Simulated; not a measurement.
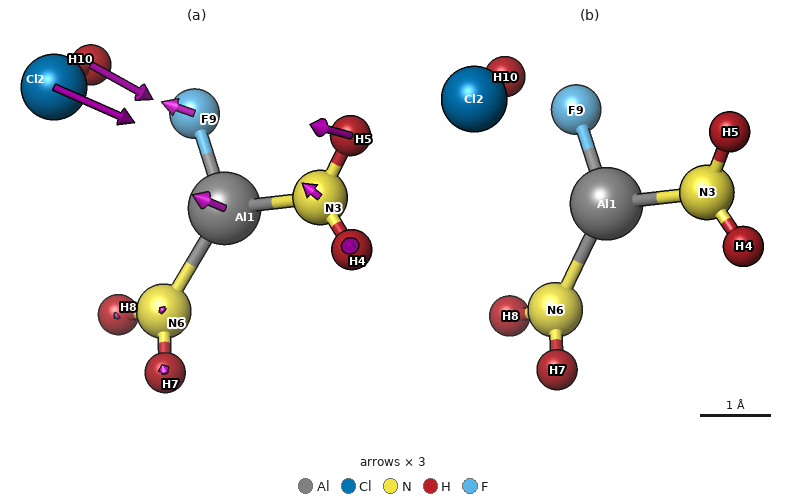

The structure of AlN$_{2}$H$_{5}$ClF before (left) and after (right) a relaxation, at one scale. The purple arrows give the displacements, magnified 3 times.

The picture is a ball-and-stick view, seen at a tilt.

The run was meant to prepare an end point of a later path (reaction) calculation, from a guessed geometry; whether the relaxed structure still is that end point isn't judged here.

Computed with RKS PBE-D4/def2-SVP.

Input file:
```yaml
crystal:
  periodic: [false, false, false]
  atoms:
    - { symbol: Al, position_ang: [0.040652, 0.625132, -0.565959] }
    - { symbol: Cl, position_ang: [-0.040715, 0.202669, 2.833373] }
    - { symbol: "N", position_ang: [1.611213, -0.055844, -1.023571] }
    - { symbol: H, position_ang: [1.769521, -0.879809, -1.605363] }
    - { symbol: H, position_ang: [2.505189, 0.327567, -0.704872] }
    - { symbol: "N", position_ang: [-1.55451, -0.018981, -0.993091] }
    - { symbol: H, position_ang: [-1.782866, -0.946559, -1.3536] }
    - { symbol: H, position_ang: [-2.408337, 0.533091, -0.862181] }
    - { symbol: F, position_ang: [0.052181, 2.124713, 0.224764] }
    - { symbol: H, position_ang: [-0.036529, 1.38382, 2.2013] }
basis:
  gaussian: { orbitals: def2-SVP }
hamiltonian:
  xc: pbe
  dispersion: d4
relax:
  f_tol: 0.03
  max_steps: 50
output:
  orbitals: {}
```

Run as
```bash
dft run input.yaml --threads 2 --pin off --max-ram 3072MiB --backend cpu --events-out ev --progress --plain --runs-dir out
```

> Summarise the run.

Over 12 accepted moves (15 points after the start) the energy falls by 2.55 kcal/mol. The largest force component goes from 0.82 to 0.0054 eV/Å. The line search rejected the trial steps at points 6, 9, 11 of the run, counted from 0. The forces were under the threshold at step 8 (counted from 0), but the run went on from there. Cl2 moves most after the best rigid fit: 0.44 Å. Largest moves by element: Cl 0.44 Å, H 0.37 Å, Al 0.20 Å, F 0.18 Å, N 0.12 Å. Some distances before and after: Al1–Cl2 3.426 → 2.824 Å, Al1–F9 1.695 → 1.733 Å. Bond angles that change, for instance: Al1–N6–H7 128.1° → 125.5°, Al1–N6–H8 121.5° → 123.6°. The run took 15 s on 2 threads of Intel(R) Xeon(R) 6975P-C (Granite Rapids) (shared host), peak memory 0.17 GiB.
